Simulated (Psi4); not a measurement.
# CHF2 (difluoromethyl radical): UM06-L/cc-pVQZ-DK (sfX2C, density fitting, sweep point 3)

What is the vertical doublet–quartet gap of CHF2 (difluoromethyl radical) at UM06-L/cc-pVQZ-DK (sfX2C, density fitting, sweep point 3)? 

Program for the calculation: Psi4 1.11.

**1. Starting point**

CHF2: 4 atoms, total charge 0, spin state doublet. SMILES: `F[CH]F`. The shape is that of a PBE0-D4/def2-TZVP optimisation.

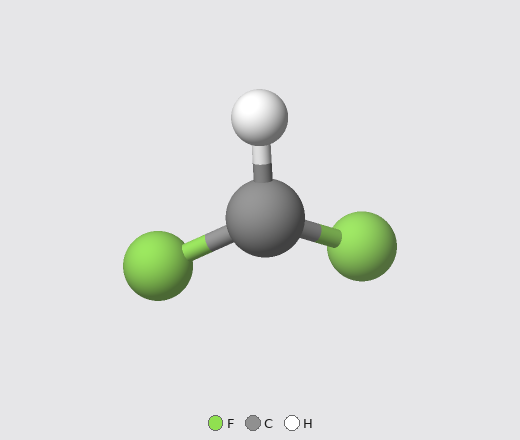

Viewed from a chosen angle; fluorine green, carbon grey, hydrogen white.

**2. A single-point energy at UM06-L/cc-pVQZ-DK (sfX2C, density fitting, sweep point 3)**

The input, chf2.inp:

```
memory 1600 MB

molecule m {
  0 2
  F     -2.28316710     0.50002153    -0.26777419
  C      0.07294343     0.11980864     0.46184906
  F      0.81844038    -2.20493244    -0.05593589
  H      1.39178329     1.58491330    -0.13813898
  units bohr
  symmetry c1
}

set {
  basis                cc-pVQZ-DK
  reference            uks
  puream               true
  scf_type             df
  dft_radial_points    99
  dft_spherical_points 590
  maxiter              150
  relativistic         x2c
}

e_tot, wfn = energy("m06-l", return_wfn=True)
print_variables()
```

Command:

```console
$ psi4 chf2.inp chf2.out -n 1
```

chf2.out:

```text
[...]
  Running in c1 symmetry.
[...]
  Nuclear repulsion =   70.538268483602025
[...]
  Multiplicity = 2
[...]
  Nalpha       = 13
  Nbeta        = 12
[...]
    Number of basis functions: 195
[...]
    WARNING: The X2C and Dirac Hamiltonians have substatially different eigenvalues!
             This is probably caused by the recontraction of the basis set.
[...]
   @DF-UKS iter   1:  -238.51898887161249   -2.74908e-01   2.05111e-03 DIIS/ADIIS
[...]
   @DF-UKS iter   8:  -238.57366215035879   -2.30723e-07   7.58612e-07 DIIS
[...]
   @S^2 Observed:                7.533306875E-01
[...]
    Orbital Energies [Eh]
    ---------------------
    Alpha Occupied:
       1A    -24.556352     2A    -24.556351     3A    -10.211777
       4A     -1.268178     5A     -1.215046     6A     -0.667990
       7A     -0.535514     8A     -0.532361     9A     -0.483958
      10A     -0.409205    11A     -0.386629    12A     -0.383663
      13A     -0.192912
    Alpha Virtual:
      14A      0.057847    15A      0.106701    16A      0.112559
      17A      0.214005    18A      0.254357    19A      0.273286
      20A      0.283850    21A      0.306736    22A      0.409934
      23A      0.425376    24A      0.502278    25A      0.510894
[...]
  @DF-UKS Final Energy:  -238.57366215035879
   => Energetics <=
    Nuclear Repulsion Energy =             70.5382684836020246
    One-Electron Energy =                -470.5225822992510984
    Two-Electron Energy =                 188.1393965595601969
    DFT Exchange-Correlation Energy =     -26.7287448942698838
    Empirical Dispersion Energy =           0.0000000000000000
    VV10 Nonlocal Energy =                  0.0000000000000000
    Total Energy =                       -238.5736621503587855
[...]
 Multipole Moments:
 ------------------------------------------------------------------------------------
     Multipole            Electronic (a.u.)      Nuclear  (a.u.)        Total (a.u.)
 ------------------------------------------------------------------------------------
 L = 1.  Multiply by 2.5417464519 to convert [e a0] to [Debye]
 Dipole X            :         -0.8656413            1.1700179            0.3043766
 Dipole Y            :         -1.0036707            1.3482436            0.3445729
 Dipole Z            :         -0.1430377            0.0857107           -0.0573270
 Magnitude           :                                                    0.4633163
[...]
```

Run time: 44 s. Hardware: 1 thread of Intel Xeon 6975P-C (Granite Rapids), shared host; peak memory 1.1 GiB.

**3. The quartet, same level**

The input, chf2.dat:

```
memory 1600 MB

molecule system {
  0 4
  F     -2.28316710     0.50002153    -0.26777419
  C      0.07294343     0.11980864     0.46184906
  F      0.81844038    -2.20493244    -0.05593589
  H      1.39178329     1.58491330    -0.13813898
  units au
  symmetry c1
}

set {
  basis cc-pVQZ-DK
  reference uks
  puream true
  scf_type df
  dft_radial_points 99
  dft_spherical_points 590
  maxiter 150
  relativistic x2c
}

E, wfn = energy("m06-l", return_wfn=True)
```

Command:

```console
$ psi4 -n 1 chf2.dat chf2.out
```

chf2.out:

```text
[...]
  Running in c1 symmetry.
[...]
  Nuclear repulsion =   70.538268483602025
[...]
  Multiplicity = 4
[...]
  Nalpha       = 14
  Nbeta        = 11
[...]
    Number of basis functions: 195
[...]
    WARNING: The X2C and Dirac Hamiltonians have substatially different eigenvalues!
             This is probably caused by the recontraction of the basis set.
[...]
   @DF-UKS iter   1:  -238.00202843980051    2.42052e-01   2.30221e-03 DIIS/ADIIS
[...]
   @DF-UKS iter  13:  -238.15424080796257   -7.59077e-08   3.84271e-07 DIIS
[...]
   @S^2 Observed:                3.757216923E+00
[...]
    Orbital Energies [Eh]
    ---------------------
    Alpha Occupied:
       1A    -24.697769     2A    -24.697757     3A    -10.295026
       4A     -1.395279     5A     -1.344877     6A     -0.790637
       7A     -0.661776     8A     -0.651705     9A     -0.593628
      10A     -0.531512    11A     -0.522962    12A     -0.511750
      13A     -0.294851    14A     -0.010809
    Alpha Virtual:
      15A      0.031116    16A      0.033425    17A      0.177751
      18A      0.193758    19A      0.220518    20A      0.249733
      21A      0.295281    22A      0.367657    23A      0.375606
      24A      0.453100    25A      0.465692    26A      0.532331
[...]
  @DF-UKS Final Energy:  -238.15424080796257
   => Energetics <=
    Nuclear Repulsion Energy =             70.5382684836020246
    One-Electron Energy =                -467.4705456602079039
    Two-Electron Energy =                 185.3480001262016117
    DFT Exchange-Correlation Energy =     -26.5699637575582805
    Empirical Dispersion Energy =           0.0000000000000000
    VV10 Nonlocal Energy =                  0.0000000000000000
    Total Energy =                       -238.1542408079625659
[...]
 Multipole Moments:
 ------------------------------------------------------------------------------------
     Multipole            Electronic (a.u.)      Nuclear  (a.u.)        Total (a.u.)
 ------------------------------------------------------------------------------------
 L = 1.  Multiply by 2.5417464519 to convert [e a0] to [Debye]
 Dipole X            :         -2.5917047            1.1700179           -1.4216868
 Dipole Y            :         -2.9530951            1.3482436           -1.6048515
 Dipole Z            :          0.2257612            0.0857107            0.3114719
 Magnitude           :                                                    2.1665079
[...]
```

It took 73 s on 1 thread of Intel Xeon 6975P-C (Granite Rapids), shared host; peak memory 1.1 GiB.

**4. Summary of results**

At UM06-L/cc-pVQZ-DK (sfX2C, density fitting, sweep point 3):

| quantity | value |
| --- | --- |
| doublet: total energy | -238.57366 Eh |
| doublet: dipole moment | 1.18 D |
| doublet: HOMO energy (highest over α and β) | -5.25 eV |
| doublet: LUMO energy (lowest over α and β) | -2.42 eV |
| doublet: ⟨S²⟩ | 0.753 |
| quartet: total energy | -238.15424 Eh |
| quartet: dipole moment | 5.51 D |
| quartet: HOMO energy (highest over α and β) | -0.29 eV |
| quartet: ⟨S²⟩ | 3.757 |
| vertical energy of the quartet above the doublet | 11.413 eV |

In words: At this shape the quartet lies 11.41 eV (263 kcal/mol) above the doublet.
